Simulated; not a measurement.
# BP: how the settings move a single-point run

Aim: see which settings change the result for BP, by how much, and at what cost. The cell is built on a prototype (rocksalt) and needn't be the phase found in nature.

Method: reference: DFT, HSE06, plane waves, PAW.

6 further runs of the same task are left out: 6 that didn't finish.

### Step 1. Starting point

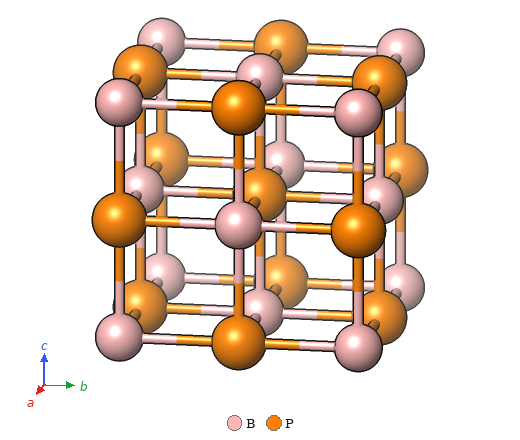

The starting structure, seen slightly off an axis (boron pink, phosphorus orange). Atoms on the faces are drawn again on the opposite ones. The cell drawn here is the conventional one.

Structure file:

```
B P
1.0
     0.00000    2.15542    2.15542
     2.15542    0.00000    2.15542
     2.15542    2.15542    0.00000
B P
1 1
Direct
  0.00000 0.00000 0.00000
  0.50000 0.50000 0.50000
```

### Step 2. Reference

input.yaml reads:

```yaml
crystal:
  lattice:
    - [0.0, 2.1554244777, 2.1554244777]
    - [2.1554244777, 0.0, 2.1554244777]
    - [2.1554244777, 2.1554244777, 0.0]
  atoms:
    - { symbol: B, position: [0.0, 0.0, 0.0] }
    - { symbol: P, position: [0.5, 0.5, 0.5] }
kpoints:
  mp_grid: { grid: [4, 4, 4] }
hamiltonian:
  xc: hse06
scf:
  occupations: { method: fermi_dirac, width: 0.02 }
  n_extra_bands: 4
output:
  forces: true
  stress: true
  eigenvalues: true
```

Started as:

```
$ dft run input.yaml --threads 4 --pin off --max-ram 3686MiB --backend cpu --events-out ev --progress --plain --runs-dir out
```

Log, cut to the lines that bear on the results:

```text
Warning: output.stress: scf.convergence.dr2_threshold = 1e-7 eV (the SCF's general default) is looser than the 2e-10 eV advised for a printed stress (1e-10 eV for each atom of the cell: 2). What an SCF threshold leaves in a stress goes as its square root, and in the free energy as the [...]
Warning: output.stress: scf.exx.energy_threshold = 1e-6 eV is looser than the 2e-8 eV advised for a stress under a hybrid functional (1e-8 eV for each atom of the cell: 2). Every SCF of the exchange loop can meet its threshold on dr2 while the loop round them stops early: no threshold on [...]
Warning: RAYON_NUM_THREADS=4 ignored (pool sized by the plan → 4); use --threads N
scf.n_extra_bands = 4 over 4 filled bands (N_el = 8.0): the run solves 8 bands
[...]
Pseudopotentials: kind: paw
Pseudopotential: B, paw, valence charge 3, recommended cutoff 420 eV (normal), B.paw
Pseudopotential: P, paw, valence charge 5, recommended cutoff 420 eV (normal), P.paw
Functional definition: HSE06
[...]
Crystal: 2 atoms, lattice volume = 20.028 Å³
Basis set: ecut = 420 eV, 387 PW (Γ), exchange–correlation on 48×48×48 points (8 copies of the dense FFT grid, shifted against one another)
Bands: 8, of which v1, the nominal top of the filled ones, is band 4 counted from 1 (3 counted from 0)
Symmetry: 48 space group operations
Space group: Fm-3m (ITA 225), of the structure as read, at distance tolerance 2.7e-5 Å
k-points: 8 of 64
[...]
SCF iter   1: F=—  HF=-909.841934 eV  |F-HF|=—  |Δ(HF+E_count)|=         —  Δρ=3.20e-3  dr2=2.05e-3  ethr=1.77e-3  ⟨swp⟩=6.8  Hψ=296  notcnv=0
[...]
Frozen-core exchange: fock
[...]
hybrid outer 1: dexx = +9.365e-3 eV, tail = 1.02e-2 eV
[...]
Frozen-core exchange: fock
[...]
SCF 3 stopped early in 2 iterations: F = -910.133185 eV  dr2 = 2.38e-4
hybrid outer 2: dexx = +2.737e-3 eV, tail = 3.20e-3 eV, Δε = 1.00e-1 eV (about 2.71e-2 eV left of the loop's levels)
[...]
Frozen-core exchange: fock
[...]
SCF iter   6: F=-910.136093 eV  HF=-910.136093 eV  |F-HF|=7.30e-11  |Δ(HF+E_count)|=   1.01e-8  Δρ=5.84e-7  dr2=5.73e-9  ethr=2.03e-11  ⟨swp⟩=3.1  Hψ=131  notcnv=0
[...]
hybrid outer 3: dexx = +2.374e-5 eV, tail = 1.36e-8 eV, Δε = 9.67e-2 eV (about 8.83e-4 eV left of the loop's levels)
hybrid SCF converged: 3 outer / 13 inner (+6 warm-up), last move |dexx| = 2.37e-5 eV, tail = 1.36e-8 eV
Stability not checked: this state was not tested for a lower state beside it, because the functional holds exact exchange (a hybrid, or Hartree-Fock), whose exchange loop this test does not read (fock_operator; see scf.lower_state_search)
Free energy (F): -910.136093 eV
Frozen-core exchange: fock
[...]
E sigma→0 (E₀):  -910.135268 eV
Entropy (-TS):   -0.001649 eV (-0.824 meV/atom)
Fermi energy:    11.711376 eV
[...]
--- Forces (eV/Å), atoms counted from 1 ---
  atom   1  B     -0.00000000     0.00000000    -0.00000000
  atom   2  P      0.00000000     0.00000000     0.00000000
[...]
--- Stress (GPa, compression-positive) ---
       -2.873303      -0.000000      -0.000000
       -0.000000      -2.873303      -0.000000
        0.000000       0.000000      -2.873303
  P = ⅓ Tr σ = -2.8733 GPa (-28.733 kbar)
--- Band table (eV; the first three rows and the last of 8) ---
  k-point 0: bands = ["-7.1486", "11.6926", "11.6926", "11.6926", "19.4523", "20.4494", "20.4494", "20.4494"]
[...]
```

It took 1.7 s on 4 threads of an Arm CPU, shared host; peak memory 0.38 GiB.

### Step 3. Variant: q_mesh [2, 2, 2]

input.yaml: that of step 2 with these lines changed.

```diff
@@ -15,2 +15,3 @@
   n_extra_bands: 4
+  exx: { q_mesh: [2, 2, 2] }
 output:
```

Started as:

```
$ dft run input.yaml --threads 4 --pin off --max-ram 3686MiB --backend cpu --events-out ev --progress --plain --runs-dir out
```

Log, cut to the lines that bear on the results:

```text
Warning: scf.exx.q_mesh [2, 2, 2] is not taken up, since a mesh coarser than the k-mesh can give wrong forces and states. The exchange is summed over the k-mesh [4, 4, 4], as with the key left out
Warning: output.stress: scf.convergence.dr2_threshold = 1e-7 eV (the SCF's general default) is looser than the 2e-10 eV advised for a printed stress (1e-10 eV for each atom of the cell: 2). What an SCF threshold leaves in a stress goes as its square root, and in the free energy as the [...]
Warning: output.stress: scf.exx.energy_threshold = 1e-6 eV is looser than the 2e-8 eV advised for a stress under a hybrid functional (1e-8 eV for each atom of the cell: 2). Every SCF of the exchange loop can meet its threshold on dr2 while the loop round them stops early: no threshold on [...]
Warning: RAYON_NUM_THREADS=4 ignored (pool sized by the plan → 4); use --threads N
scf.n_extra_bands = 4 over 4 filled bands (N_el = 8.0): the run solves 8 bands
[...]
Pseudopotentials: kind: paw
Pseudopotential: B, paw, valence charge 3, recommended cutoff 420 eV (normal), B.paw
Pseudopotential: P, paw, valence charge 5, recommended cutoff 420 eV (normal), P.paw
Functional definition: HSE06
[...]
Crystal: 2 atoms, lattice volume = 20.028 Å³
[...]
hybrid outer 2: dexx = +2.737e-3 eV, tail = 3.20e-3 eV, Δε = 1.00e-1 eV (about 2.71e-2 eV left of the loop's levels)
[...]
Frozen-core exchange: fock
[...]
SCF iter   6: F=-910.136093 eV  HF=-910.136093 eV  |F-HF|=7.30e-11  |Δ(HF+E_count)|=   1.01e-8  Δρ=5.84e-7  dr2=5.73e-9  ethr=2.03e-11  ⟨swp⟩=3.1  Hψ=131  notcnv=0
[...]
hybrid outer 3: dexx = +2.374e-5 eV, tail = 1.36e-8 eV, Δε = 9.67e-2 eV (about 8.83e-4 eV left of the loop's levels)
hybrid SCF converged: 3 outer / 13 inner (+6 warm-up), last move |dexx| = 2.37e-5 eV, tail = 1.36e-8 eV
Stability not checked: this state was not tested for a lower state beside it, because the functional holds exact exchange (a hybrid, or Hartree-Fock), whose exchange loop this test does not read (fock_operator; see scf.lower_state_search)
Free energy (F): -910.136093 eV
Frozen-core exchange: fock
[...]
E sigma→0 (E₀):  -910.135268 eV
Entropy (-TS):   -0.001649 eV (-0.824 meV/atom)
Fermi energy:    11.711376 eV
[...]
--- Forces (eV/Å), atoms counted from 1 ---
  atom   1  B     -0.00000000     0.00000000    -0.00000000
  atom   2  P      0.00000000     0.00000000     0.00000000
[...]
--- Stress (GPa, compression-positive) ---
       -2.873303      -0.000000      -0.000000
       -0.000000      -2.873303      -0.000000
        0.000000       0.000000      -2.873303
  P = ⅓ Tr σ = -2.8733 GPa (-28.733 kbar)
--- Band table (eV; the first three rows and the last of 8) ---
  k-point 0: bands = ["-7.1486", "11.6926", "11.6926", "11.6926", "19.4523", "20.4494", "20.4494", "20.4494"]
[...]
```

Wall time 1.7 s (4 threads, shared host); peak memory 0.38 GiB.

The log says that the typed q mesh is not taken up, so this run repeats the reference.

### Step 4. Changed: exchange pbe, correlation pbe, coeff 1.0, omega 0.1

input.yaml: that of step 2 with these lines changed.

```diff
@@ -11,3 +11,3 @@
 hamiltonian:
-  xc: hse06
+  xc: { exchange: pbe, correlation: pbe, exx: { coeff: 1.0, omega: 0.1 } }
 scf:
```

Started as:

```
$ dft run input.yaml --threads 4 --pin off --max-ram 3686MiB --backend cpu --events-out ev --progress --plain --runs-dir out
```

Log, cut to the lines that bear on the results:

```text
Warning: output.stress: scf.convergence.dr2_threshold = 1e-7 eV (the SCF's general default) is looser than the 2e-10 eV advised for a printed stress (1e-10 eV for each atom of the cell: 2). What an SCF threshold leaves in a stress goes as its square root, and in the free energy as the [...]
Warning: output.stress: scf.exx.energy_threshold = 1e-6 eV is looser than the 2e-8 eV advised for a stress under a hybrid functional (1e-8 eV for each atom of the cell: 2). Every SCF of the exchange loop can meet its threshold on dr2 while the loop round them stops early: no threshold on [...]
Warning: RAYON_NUM_THREADS=4 ignored (pool sized by the plan → 4); use --threads N
scf.n_extra_bands = 4 over 4 filled bands (N_el = 8.0): the run solves 8 bands
[...]
Pseudopotentials: kind: paw
Pseudopotential: B, paw, valence charge 3, recommended cutoff 420 eV (normal), B.paw
Pseudopotential: P, paw, valence charge 5, recommended cutoff 420 eV (normal), P.paw
Functional definition: unnamed
[...]
Crystal: 2 atoms, lattice volume = 20.028 Å³
Basis set: ecut = 420 eV, 387 PW (Γ), exchange–correlation on 48×48×48 points (8 copies of the dense FFT grid, shifted against one another)
[...]
Frozen-core exchange: fock
[...]
SCF iter   2: F=-911.369316 eV  HF=-911.369316 eV  |F-HF|=1.50e-9  |Δ(HF+E_count)|=   4.02e-9  Δρ=2.49e-6  dr2=1.39e-9  ethr=1.15e-10  ⟨swp⟩=2.6  Hψ=108  notcnv=0  defer=1
[...]
hybrid outer 5: dexx = +4.678e-9 eV, tail = 3.02e-9 eV, Δε = 1.12e-4 eV (about 4.70e-5 eV left of the loop's levels), ΔF = 7.23e-31 eV/Å (tail inf)
hybrid SCF converged: 5 outer / 22 inner (+6 warm-up), last move |dexx| = 4.68e-9 eV, tail = 3.02e-9 eV
Stability not checked: this state was not tested for a lower state beside it, because the functional holds exact exchange (a hybrid, or Hartree-Fock), whose exchange loop this test does not read (fock_operator; see scf.lower_state_search)
Free energy (F): -911.369316 eV
Frozen-core exchange: fock
[...]
E sigma→0 (E₀):  -911.368147 eV
Entropy (-TS):   -0.002338 eV (-1.169 meV/atom)
Fermi energy:    10.549244 eV
[...]
--- Forces (eV/Å), atoms counted from 1 ---
  atom   1  B     -0.00000000     0.00000000    -0.00000000
  atom   2  P      0.00000000     0.00000000    -0.00000000
[...]
--- Stress (GPa, compression-positive) ---
      -12.991984      -0.000000      -0.000000
       -0.000000     -12.991984       0.000000
       -0.000000       0.000000     -12.991984
  P = ⅓ Tr σ = -12.9920 GPa (-129.920 kbar)
--- Band table (eV; the first three rows and the last of 8) ---
  k-point 0: bands = ["-14.4409", "9.9053", "9.9053", "9.9053", "22.8948", "23.0330", "23.0330", "23.0330"]
[...]
```

Wall time 2.2 s (4 threads of an Arm CPU, shared host); peak memory 0.38 GiB.

After a change of functional the difference of the totals has no physical meaning; the pressure goes from -2.9 to -13.0 GPa. At this fixed cell a lower pressure means that this functional prefers a smaller volume than the reference.

### Step 5. Changed: xc wpbeh

input.yaml: that of step 2 with these lines changed.

```diff
@@ -11,3 +11,3 @@
 hamiltonian:
-  xc: hse06
+  xc: wpbeh
 scf:
```

Started as:

```
$ dft run input.yaml --threads 4 --pin off --max-ram 3686MiB --backend cpu --events-out ev --progress --plain --runs-dir out
```

Log, cut to the lines that bear on the results:

```text
Warning: output.stress: scf.convergence.dr2_threshold = 1e-7 eV (the SCF's general default) is looser than the 2e-10 eV advised for a printed stress (1e-10 eV for each atom of the cell: 2). What an SCF threshold leaves in a stress goes as its square root, and in the free energy as the [...]
Warning: output.stress: scf.exx.energy_threshold = 1e-6 eV is looser than the 2e-8 eV advised for a stress under a hybrid functional (1e-8 eV for each atom of the cell: 2). Every SCF of the exchange loop can meet its threshold on dr2 while the loop round them stops early: no threshold on [...]
Warning: RAYON_NUM_THREADS=4 ignored (pool sized by the plan → 4); use --threads N
scf.n_extra_bands = 4 over 4 filled bands (N_el = 8.0): the run solves 8 bands
[...]
Pseudopotentials: kind: paw
Pseudopotential: B, paw, valence charge 3, recommended cutoff 420 eV (normal), B.paw
Pseudopotential: P, paw, valence charge 5, recommended cutoff 420 eV (normal), P.paw
Functional definition: wPBEh
[...]
Crystal: 2 atoms, lattice volume = 20.028 Å³
Basis set: ecut = 420 eV, 387 PW (Γ), exchange–correlation on 48×48×48 points (8 copies of the dense FFT grid, shifted against one another)
[...]
Frozen-core exchange: fock
[...]
SCF iter   6: F=-910.796488 eV  HF=-910.796488 eV  |F-HF|=8.53e-12  |Δ(HF+E_count)|=   4.37e-9  Δρ=2.16e-7  dr2=4.91e-9  ethr=3.37e-12  ⟨swp⟩=4.0  Hψ=148  notcnv=0
[...]
hybrid outer 3: dexx = +1.760e-5 eV, tail = 1.12e-8 eV, Δε = 7.04e-2 eV (about 6.36e-4 eV left of the loop's levels)
hybrid SCF converged: 3 outer / 13 inner (+6 warm-up), last move |dexx| = 1.76e-5 eV, tail = 1.12e-8 eV
Stability not checked: this state was not tested for a lower state beside it, because the functional holds exact exchange (a hybrid, or Hartree-Fock), whose exchange loop this test does not read (fock_operator; see scf.lower_state_search)
Free energy (F): -910.796488 eV
Frozen-core exchange: fock
[...]
E sigma→0 (E₀):  -910.795648 eV
Entropy (-TS):   -0.001681 eV (-0.840 meV/atom)
Fermi energy:    11.715640 eV
[...]
--- Forces (eV/Å), atoms counted from 1 ---
  atom   1  B     -0.00000000     0.00000000    -0.00000000
  atom   2  P      0.00000000    -0.00000000     0.00000000
[...]
--- Stress (GPa, compression-positive) ---
       -2.695240      -0.000000      -0.000000
        0.000000      -2.695240      -0.000000
        0.000000       0.000000      -2.695240
  P = ⅓ Tr σ = -2.6952 GPa (-26.952 kbar)
--- Band table (eV; the first three rows and the last of 8) ---
  k-point 0: bands = ["-7.1302", "11.6964", "11.6964", "11.6964", "19.4487", "20.4626", "20.4626", "20.4626"]
[...]
```

Wall time 1.7 s (4 threads of an Arm CPU, shared host); peak memory 0.38 GiB.

A change of functional puts the total energy on another scale; pressure, gap, moments and forces, where computed, barely move.

### Step 6. Variant: exchange pbe, correlation pbe, coeff 0.3, omega 0.1

input.yaml: that of step 2 with these lines changed.

```diff
@@ -11,3 +11,3 @@
 hamiltonian:
-  xc: hse06
+  xc: { exchange: pbe, correlation: pbe, exx: { coeff: 0.3, omega: 0.1 } }
 scf:
```

Started as:

```
$ dft run input.yaml --threads 4 --pin off --max-ram 3686MiB --backend cpu --events-out ev --progress --plain --runs-dir out
```

Log, cut to the lines that bear on the results:

```text
Warning: output.stress: scf.convergence.dr2_threshold = 1e-7 eV (the SCF's general default) is looser than the 2e-10 eV advised for a printed stress (1e-10 eV for each atom of the cell: 2). What an SCF threshold leaves in a stress goes as its square root, and in the free energy as the [...]
Warning: output.stress: scf.exx.energy_threshold = 1e-6 eV is looser than the 2e-8 eV advised for a stress under a hybrid functional (1e-8 eV for each atom of the cell: 2). Every SCF of the exchange loop can meet its threshold on dr2 while the loop round them stops early: no threshold on [...]
Warning: RAYON_NUM_THREADS=4 ignored (pool sized by the plan → 4); use --threads N
scf.n_extra_bands = 4 over 4 filled bands (N_el = 8.0): the run solves 8 bands
[...]
Pseudopotentials: kind: paw
Pseudopotential: B, paw, valence charge 3, recommended cutoff 420 eV (normal), B.paw
Pseudopotential: P, paw, valence charge 5, recommended cutoff 420 eV (normal), P.paw
Functional definition: unnamed
[...]
Crystal: 2 atoms, lattice volume = 20.028 Å³
Basis set: ecut = 420 eV, 387 PW (Γ), exchange–correlation on 48×48×48 points (8 copies of the dense FFT grid, shifted against one another)
[...]
Frozen-core exchange: fock
[...]
SCF iter   2: F=-910.226308 eV  HF=-910.226308 eV  |F-HF|=3.18e-11  |Δ(HF+E_count)|=   1.43e-9  Δρ=8.97e-7  dr2=1.49e-10  ethr=5.61e-11  ⟨swp⟩=2.6  Hψ=106  notcnv=0
[...]
hybrid outer 4: dexx = +5.969e-10 eV, tail = 3.65e-8 eV, Δε = 4.27e-4 eV (about 2.09e-4 eV left of the loop's levels), ΔF = 5.26e-31 eV/Å (tail 1.45e-30)
hybrid SCF converged: 4 outer / 19 inner (+6 warm-up), last move |dexx| = 5.97e-10 eV, tail = 3.65e-8 eV
Stability not checked: this state was not tested for a lower state beside it, because the functional holds exact exchange (a hybrid, or Hartree-Fock), whose exchange loop this test does not read (fock_operator; see scf.lower_state_search)
Free energy (F): -910.226308 eV
Frozen-core exchange: fock
[...]
E sigma→0 (E₀):  -910.225127 eV
Entropy (-TS):   -0.002362 eV (-1.181 meV/atom)
Fermi energy:    11.477029 eV
[...]
--- Forces (eV/Å), atoms counted from 1 ---
  atom   1  B     -0.00000000     0.00000000    -0.00000000
  atom   2  P      0.00000000     0.00000000    -0.00000000
[...]
--- Stress (GPa, compression-positive) ---
       -3.837558       0.000000       0.000000
       -0.000000      -3.837558       0.000000
       -0.000000      -0.000000      -3.837558
  P = ⅓ Tr σ = -3.8376 GPa (-38.376 kbar)
--- Band table (eV; the first three rows and the last of 8) ---
  k-point 0: bands = ["-7.8557", "11.3619", "11.3619", "11.3619", "19.8465", "20.7768", "20.7768", "20.7768"]
[...]
```

Run time: 1.9 s. Hardware: 4 threads of an Arm CPU, shared host; peak memory 0.38 GiB.

After a change of functional the difference of the totals has no physical meaning; the pressure goes from -2.9 to -3.8 GPa. At this fixed cell a lower pressure means that this functional prefers a smaller volume than the reference.

### Step 7. Changing settings: eigensolver.kind dense

input.yaml: that of step 2 with these lines changed.

```diff
@@ -15,2 +15,3 @@
   n_extra_bands: 4
+  eigensolver: { kind: dense }
 output:
```

Started as:

```
$ dft run input.yaml --threads 4 --pin off --max-ram 3686MiB --backend cpu --events-out ev --progress --plain --runs-dir out
```

Log, cut to the lines that bear on the results:

```text
Warning: output.stress: scf.convergence.dr2_threshold = 1e-7 eV (the SCF's general default) is looser than the 2e-10 eV advised for a printed stress (1e-10 eV for each atom of the cell: 2). What an SCF threshold leaves in a stress goes as its square root, and in the free energy as the [...]
Warning: output.stress: scf.exx.energy_threshold = 1e-6 eV is looser than the 2e-8 eV advised for a stress under a hybrid functional (1e-8 eV for each atom of the cell: 2). Every SCF of the exchange loop can meet its threshold on dr2 while the loop round them stops early: no threshold on [...]
Warning: RAYON_NUM_THREADS=4 ignored (pool sized by the plan → 4); use --threads N
scf.n_extra_bands = 4 over 4 filled bands (N_el = 8.0): the run solves 8 bands
[...]
Pseudopotentials: kind: paw
Pseudopotential: B, paw, valence charge 3, recommended cutoff 420 eV (normal), B.paw
Pseudopotential: P, paw, valence charge 5, recommended cutoff 420 eV (normal), P.paw
Functional definition: HSE06
[...]
Crystal: 2 atoms, lattice volume = 20.028 Å³
Basis set: ecut = 420 eV, 387 PW (Γ), exchange–correlation on 48×48×48 points (8 copies of the dense FFT grid, shifted against one another)
[...]
Eigensolver: Dense (8 Hₖ)
[...]
Frozen-core exchange: fock
[...]
SCF iter   5: F=-910.136093 eV  HF=-910.136093 eV  |F-HF|=1.93e-9  |Δ(HF+E_count)|=   6.50e-7  Δρ=3.74e-6  dr2=7.13e-9  ethr=2.83e-12
[...]
hybrid outer 3: dexx = +2.341e-5 eV, tail = 1.67e-8 eV, Δε = 9.69e-2 eV (about 9.86e-4 eV left of the loop's levels)
hybrid SCF converged: 3 outer / 12 inner (+5 warm-up), last move |dexx| = 2.34e-5 eV, tail = 1.67e-8 eV
Stability not checked: this state was not tested for a lower state beside it, because the functional holds exact exchange (a hybrid, or Hartree-Fock), whose exchange loop this test does not read (fock_operator; see scf.lower_state_search)
Free energy (F): -910.136093 eV
Frozen-core exchange: fock
[...]
E sigma→0 (E₀):  -910.135268 eV
Entropy (-TS):   -0.001649 eV (-0.824 meV/atom)
Fermi energy:    11.711341 eV
[...]
--- Forces (eV/Å), atoms counted from 1 ---
  atom   1  B     -0.00000000     0.00000000    -0.00000000
  atom   2  P      0.00000000    -0.00000000    -0.00000000
[...]
--- Stress (GPa, compression-positive) ---
       -2.872830       0.000000      -0.000000
        0.000000      -2.872830       0.000000
        0.000000      -0.000000      -2.872830
  P = ⅓ Tr σ = -2.8728 GPa (-28.728 kbar)
--- Band table (eV; the first three rows and the last of 8) ---
  k-point 0: bands = ["-7.1486", "11.6926", "11.6926", "11.6926", "19.4523", "20.4494", "20.4494", "20.4494"]
[...]
```

Run time: 3.6 s. Hardware: 4 threads of an Arm CPU, shared host; peak memory 0.41 GiB.

Same state: the changed solver leaves the energy within 0.5 meV/atom. Cost: 17 SCF cycles against 19, 3.6 s against 1.7 s.

### Step 8. Side by side

| run | ending | energy change | pressure (GPa) | gap (eV) | force (eV/Å) | cycles | time |
| --- | --- | --- | --- | --- | --- | --- | --- |
| reference | converged | 0 | -2.9 | 0.00 | 0.00 | 19 | 1.7 s |
| 1: q_mesh [2, 2, 2] | converged | - | -2.9 | 0.00 | 0.00 | 19 | 1.7 s |
| 2: exchange pbe, correlation pbe, coeff 1.0, omega 0.1 | converged | not comparable | -13.0 | 0.00 | 0.00 | 28 | 2.2 s |
| 3: xc wpbeh | converged | not comparable | -2.7 | 0.00 | 0.00 | 19 | 1.7 s |
| 4: exchange pbe, correlation pbe, coeff 0.3, omega 0.1 | converged | not comparable | -3.8 | 0.00 | 0.00 | 25 | 1.9 s |
| 5: eigensolver.kind dense | converged | 0.0 meV/atom | -2.9 | 0.00 | 0.00 | 17 | 3.6 s |

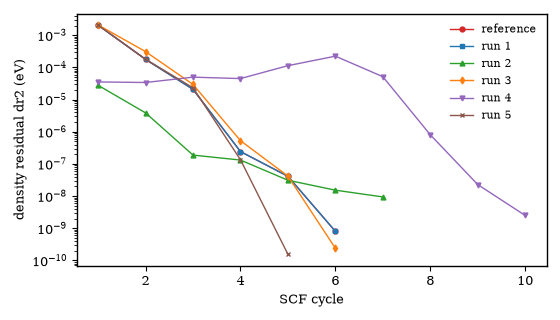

Residual by cycle in the longest SCF loop of each run; runs are numbered as in the table.

What this shows: «eigensolver.kind dense» leaves the energy as it was.
